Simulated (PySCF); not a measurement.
# C$_{4}$H$_{7}$NOSi (SMILES C=CCO[SiH2]C#N): what the fields show

```
atom    x (Å)    y (Å)    z (Å)
   C  -2.4392  -0.6899  -0.0914
   C  -1.6106  -0.7556   0.9322
   C  -0.1729  -0.3316   0.8934
   O   0.1998   0.1199  -0.3755
  Si   1.3775   1.0878  -0.8923
   C   3.0682   0.3743  -0.4963
   N   4.0944  -0.0667  -0.2408
   H  -2.1141  -0.3183  -1.0481
   H  -3.4645  -1.0062  -0.0125
   H  -1.9271  -1.1300   1.8960
   H   0.4650  -1.1828   1.1719
   H  -0.0109   0.4555   1.6430
   H   1.1503   1.0447  -2.3254
   H   1.3835   2.3984  -0.2362
```

Geometry: GFN2-xTB.

Method: PBE0/pcSseg-1, SCF density, gas phase, non-relativistic (PySCF).

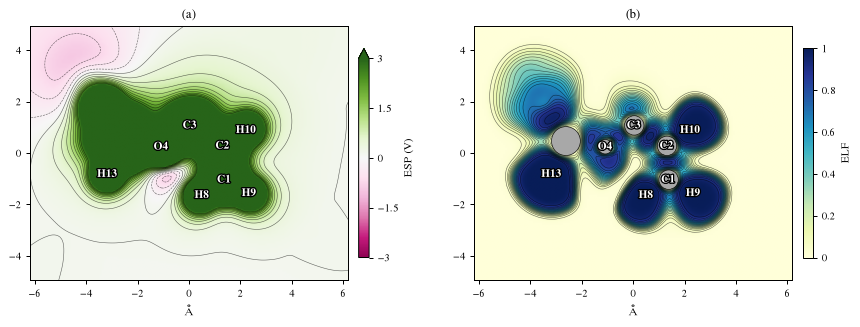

Figure 1. (a) electrostatic potential; (b) ELF on the plane of atoms H8, C1 and H9. Grey discs cover the atomic cores in the ELF map.

Q: Interpret the plot.

A: Atoms in the plane: C, O and H. C–C (1.32 Å): the ELF peaks at about 0.90 between the atoms; a multiple bond. C–O (1.40 Å): the ELF peaks at about 0.90 between the atoms, as expected for a shared but strongly polarised pair. C–H (1.08 Å): the ELF climbs to about 1 towards the hydrogen, as it does in any bond to H: an ordinary covalent bond to hydrogen. C–C (1.50 Å): the ELF peaks at about 0.95 between the atoms: localised, covalent bonding. The ELF also peaks beside O4, away from the bonds: lone-pair regions. In this plane, outside the dense part of the molecule, the potential is most negative (−0.9 V) near N7, which lies off the plane.

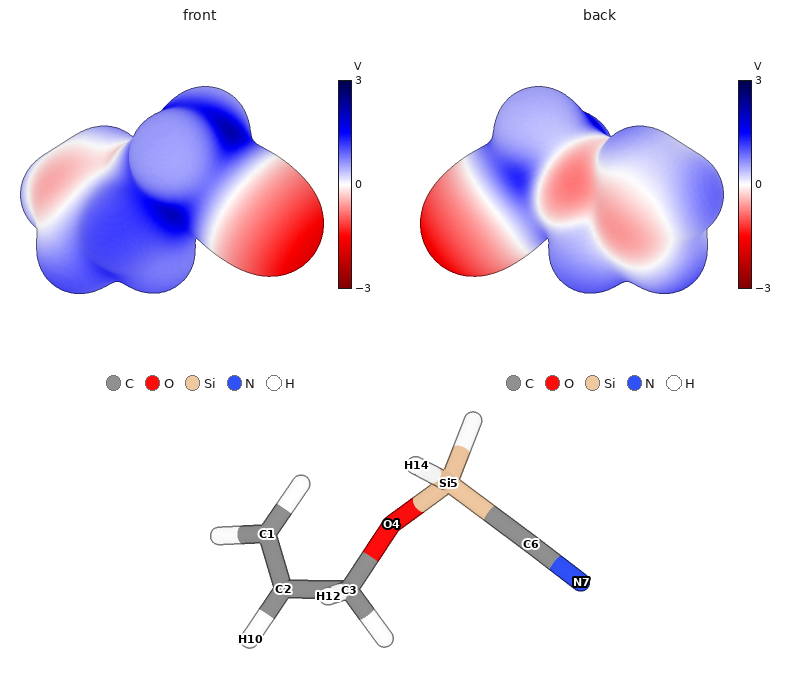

Figure 2. The electrostatic potential painted on the density surface at 0.002 e/bohr³, seen from the front and from behind; red is negative and blue positive. The bare structure is drawn below in the same view.

Q: Which sites attract a positive test charge, and which a negative one?

A: A positive charge is drawn to the negative regions and a negative charge to the positive ones. The most negative region (about −1.7 V) lies over N7, the most positive (about +2.0 V) over Si5. N7 is a likely acceptor of a hydrogen bond.

Run time: the PBE0/pcSseg-1 NMR shielding run behind this (14 atoms in its input) took 46 s of wall time on one thread of Arm Neoverse N1, with a peak memory of 0.73 GiB. The host was shared with other jobs, which can slow a run.
